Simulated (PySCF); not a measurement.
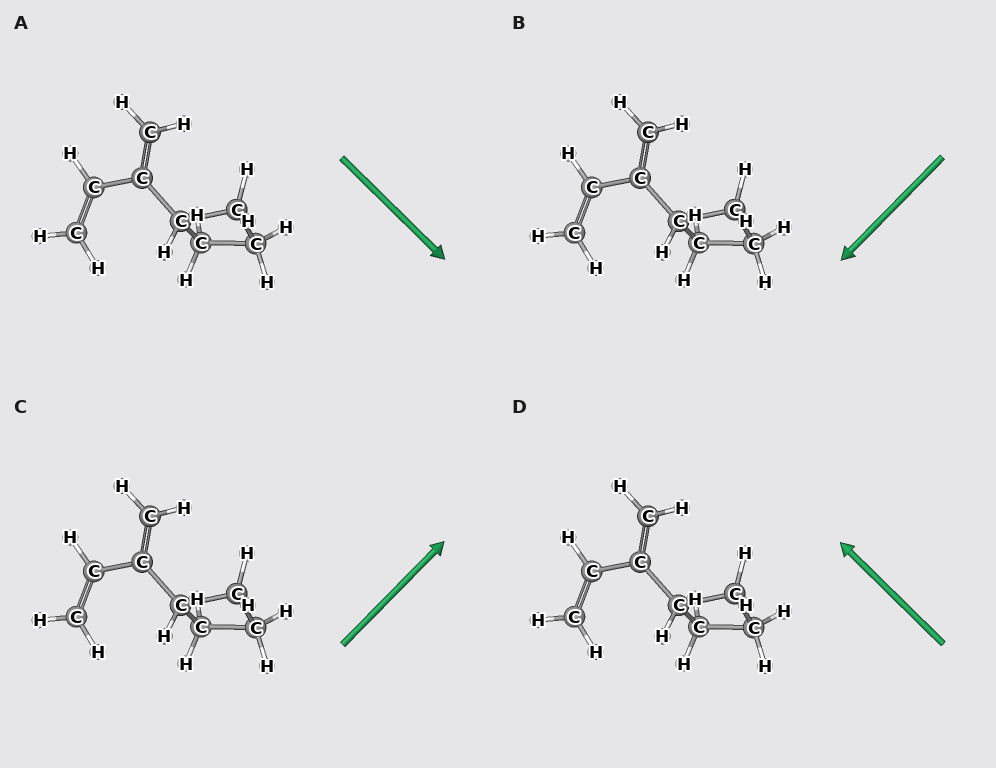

The same molecule four times, each with an arrow. The geometry was computed by an optimisation with GFN2-xTB. No frequency run is at hand to confirm it as a minimum. Level of theory: PBE0/def2-SVPD, gas phase (PySCF 2.14.0).

> Which arrow points along the dipole moment, from the negative to the positive end?

A. The dipole moment is 0.34 D.

Run time: the TDDFT PBE0/def2-SVPD run behind this (20 atoms in its input) took 60 s of wall time on one thread of Arm Neoverse V2, with a peak memory of 1 GiB. The host was shared with other jobs, which can slow a run.
